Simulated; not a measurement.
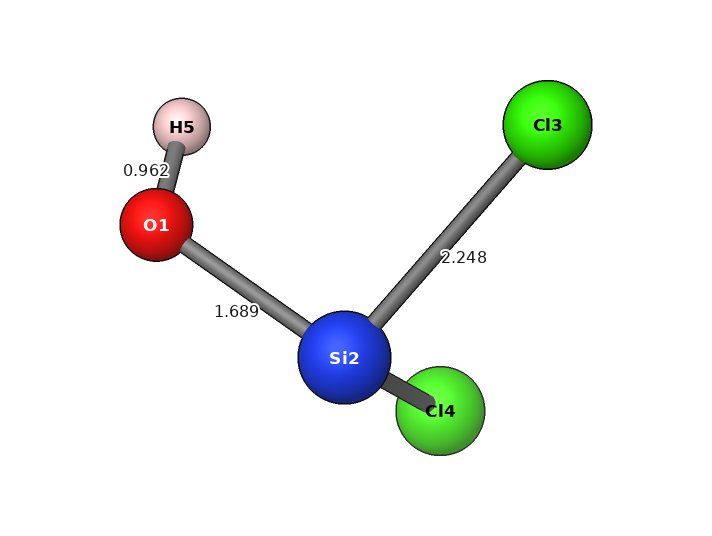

Bond lengths are marked in Å; every bond is drawn as one stick. State: charge −1, singlet. Computed geometry: PBE0-D4/def2-TZVPD optimisation. No frequency run is at hand to confirm it as a minimum.

Assign a bond order to each marked bond.

Answer. O1–Si2 single; O1–H5 single; Si2–Cl3 single. This is one Lewis structure.

Give the structure as SMILES.

Answer. O[Si-](Cl)Cl

Timing: the PBE0-D4/def2-TZVPD relaxation behind this (5 atoms in its input) took 41 s of wall time on 2 threads of Arm Neoverse V2. The host was shared, and the program was a development build.
